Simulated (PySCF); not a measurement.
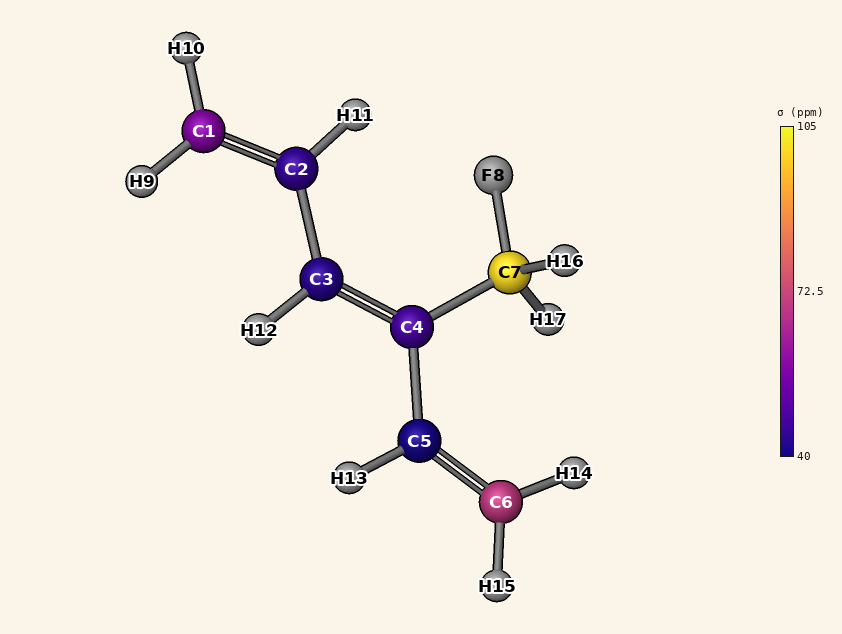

Atoms are coloured by their isotropic NMR shieldings (C only, the others grey). Geometry: an image of a reaction path computed with GFN2-xTB, not a minimum. Level of theory: GIAO PBE0/pcSseg-1 NMR shielding, non-relativistic, gas phase (PySCF 2.14.0).

### Which C atom is the most shielded (lowest chemical shift)?

C7 (100.6 ppm).

### Which C atom is the least shielded (highest chemical shift)?

C5 (40.9 ppm).

### How wide is the range of C shifts?

59.7 ppm.

Give the isotropic NMR shieldings of the C atoms atom by atom.

```csv
atom,σ (ppm)
C1,57.6
C2,44.7
C3,43.2
C4,47.3
C5,40.9
C6,69.7
C7,100.6
```

Time and hardware: the PBE0/pcSseg-1 NMR shielding run behind this (17 atoms in its input) took 21 s of wall time on one thread of Intel Xeon Platinum 8581C, with a peak memory of 0.78 GiB. The host was shared with other jobs.
